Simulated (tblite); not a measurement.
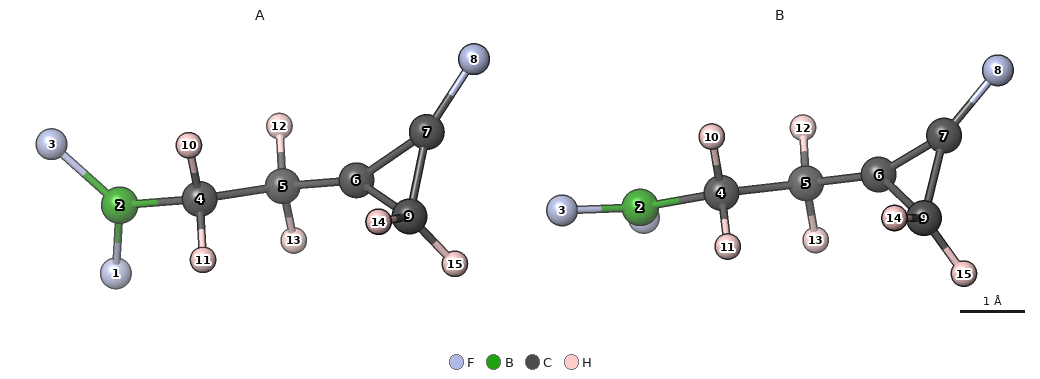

Two geometries of C5H6BF3, drawn at one scale. One is the start of a relaxation, the other its converged end. A ball-and-stick model, seen at a tilt.

The calculation used GFN2-xTB geometry optimisation, gas phase (tblite). 

Which of the two is the end point?

Structure B is the relaxed one. After 122 geometry steps the energy has fallen by 45.8 kcal/mol. F3 moves most after the best rigid fit: 1.13 Å. By element the largest moves are F 1.13 Å, H 0.40 Å, C 0.16 Å, B 0.06 Å. Some distances before and after: C6–C7 1.458 → 1.294 Å, C6–C9 1.410 → 1.530 Å, B2–F3 1.435 → 1.317 Å, C7–C9 1.406 → 1.487 Å. Among the angles between lasting bonds that change: C6–C9–C7 62.4° → 50.8°, H14–C9–H15 123.5° → 113.4°, C5–C6–C9 150.8° → 142.9°. Groups turn about B2–C4 by about 55°. Cost: 1.2 s on 1 thread of Arm Neoverse N1, on a shared host.
